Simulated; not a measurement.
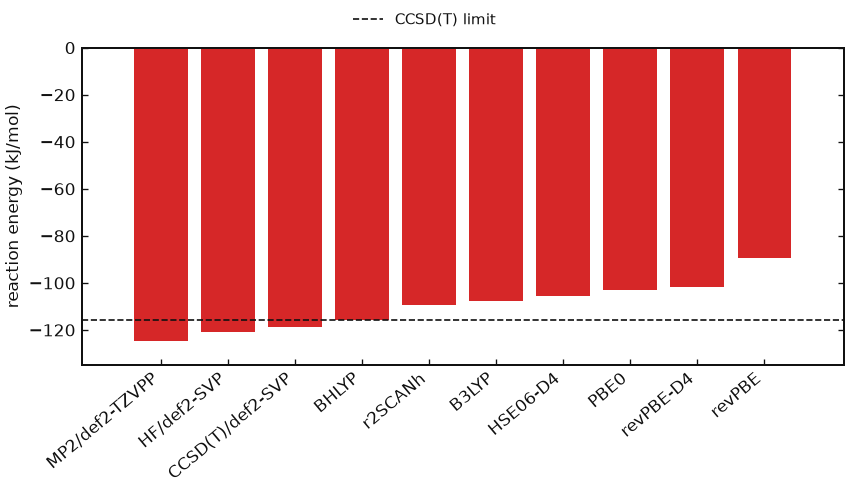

Electronic reaction energy of AlBSiH₄S ([BH2][Al]1[SiH2][S]1) + C₂H₈BN (BNCC) → C₂H₉B₂N (BN(B)CC) + AlSiH₃S ([AlH]1[SiH2][S]1) (SMILES in brackets) at several levels (functionals in def2-TZVPP unless a basis is named), isolated molecules at PBE0-D4 triple-zeta geometries, minima by their frequencies, no zero-point or thermal terms. The line is frozen-core CCSD(T) at the basis limit (MP2 extrapolated from triple and quadruple zeta, plus CCSD(T) less MP2 in a smaller set). No dispersion term is added to BHLYP, r2SCANh, B3LYP, PBE0 and revPBE. The distance of MP2/def2-TZVPP, HF/def2-SVP and CCSD(T)/def2-SVP to the limit includes basis error.

What range do the values span, the line included?

Answer. From −124.7 kJ/mol (MP2/def2-TZVPP) to −89.6 kJ/mol (revPBE).

What do zero-point energy and temperature add?

Answer. Zero-point change −4.7 kJ/mol; at 298.15 K and 1 bar the CCSD(T) limit plus thermal terms gives an enthalpy of reaction of −122.6 and a free energy of −117.5 kJ/mol (harmonic PBE0-D4 modes, ideal gas).

Note: one conformer of each flexible molecule.
